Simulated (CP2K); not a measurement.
# Core excitations of dimethyl ether at the O K edge

Dimethyl ether (C₂H₆O) as a free molecule: its O 1s excitations, computed by linear-response time-dependent DFT in CP2K (PBE with 45 % exact exchange, aug-cc-pVDZ basis) at a relaxed geometry; the core level is corrected by the GW2X method. Each line is drawn as a Gaussian of 0.6 eV full width. The dashed line marks the ionisation threshold.

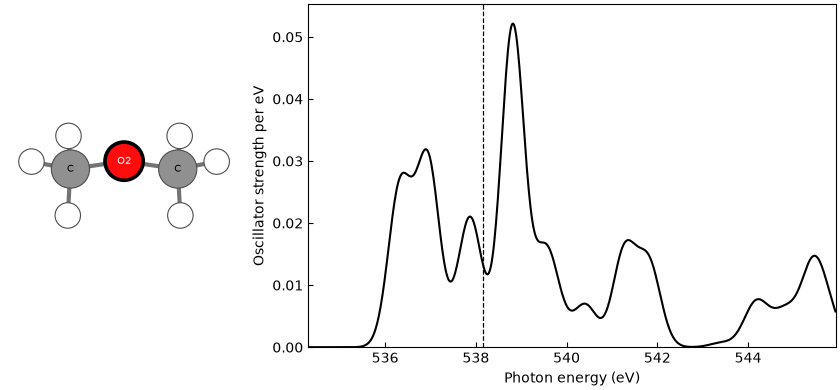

The first maximum lies at 536.4 eV, 1.7 eV below the threshold at 538.1 eV. Vibrations and relativity are left out; lines and thresholds can be off by up to about 3 eV. Lines above the threshold stand for a continuum and depend on the basis set.

The run (CP2K, core-level spectrum, PBEh(45%), all-electron, C2H6O, 9 atoms, basis aug-cc-pVDZ) took 14 s on 2 threads of Arm Neoverse V1, shared host.
